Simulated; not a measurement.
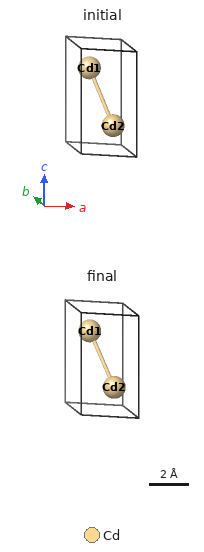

The structure of crystalline Cd (built on the hcp type) (coarse preliminary run) before (top) and after (bottom) a relaxation, at one scale.

The picture is a ball-and-stick view of the cell of the calculation, seen slightly off an axis.

The calculation used DFT PBE, scalar-relativistic, plane waves, PAW. (plane-wave cutoff 600 eV; k-point mesh 8 × 8 × 4; occupations gaussian; smearing width 0.05 eV; no spin polarisation; cell and atoms relaxed; force threshold 0.03 eV/Å; at most 60 steps)

What changed between the two?

The energy falls by 18.7 meV per atom in 3 accepted moves (4 points after the start). All forces vanish by symmetry, so only the cell relaxes. The pressure goes from 3.00 to −0.01 GPa. The SCF was repeated once at an unchanged geometry on a basis and grid sized afresh for the cell, which shifted the energy by less than 0.05 meV per atom at most. The atoms keep their places relative to the cell (all moves are under 0.005 Å). The drawn cell changes as follows: a = b 2.980 → 3.091 Å (+3.7 %), c 5.620 → 5.458 Å (−2.9 %); the volume changes by +4.5 %. Some distances before and after: Cd1–Cd1 2.980 → 3.091 Å, Cd1–Cd2 3.295 → 3.261 Å. The space group stays P6_3/mmc (No. 194).

Timing: the PBE cell relaxation behind this (2 atoms in its input) took 3.3 s of wall time on 4 threads (processor not recorded). The program was a development build.
